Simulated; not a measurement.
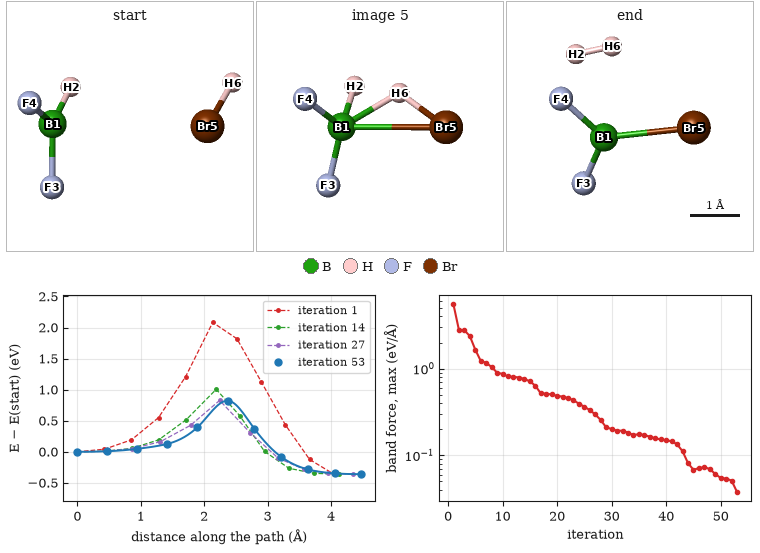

A nudged-elastic-band calculation for BH₂BrF₂, made up at the start of BHF2 and HBr. Images are numbered from 0 (start) to 10 (end). The plot follows the band through its iterations. Style: ball-and-stick. Shown from a free direction.

Computed with RKS PBE/def2-SVPD. Run with 9 movable images; climbing image from the first iteration; force threshold 0.05 eV/Å; iteration limit 60; optimiser FIRE; starting path through a guess of the saddle point.

Did the band converge, and can the barrier be trusted?

Answer. The run is converged, with reservations. The band converged in 53 iterations. The largest component of the band force went from 5.5 to 0.038 eV/Å. The climbing image converged on the top of the path. Its curvatures weren't checked. The first iteration put the highest image at 2.08 eV. The energy climbs by 0.82 eV to image 5 and then falls by 1.18 eV, so the end point sits at −0.36 eV.

Limits of the set-up: the start holds two separate molecules, 3.4 Å apart at their closest, whose relative position is a soft coordinate and is computed without a dispersion correction.

Cost: 6.2 min on 4 threads of AMD EPYC 7B13 (Zen 3), with other jobs on the host, peak memory 0.19 GiB.
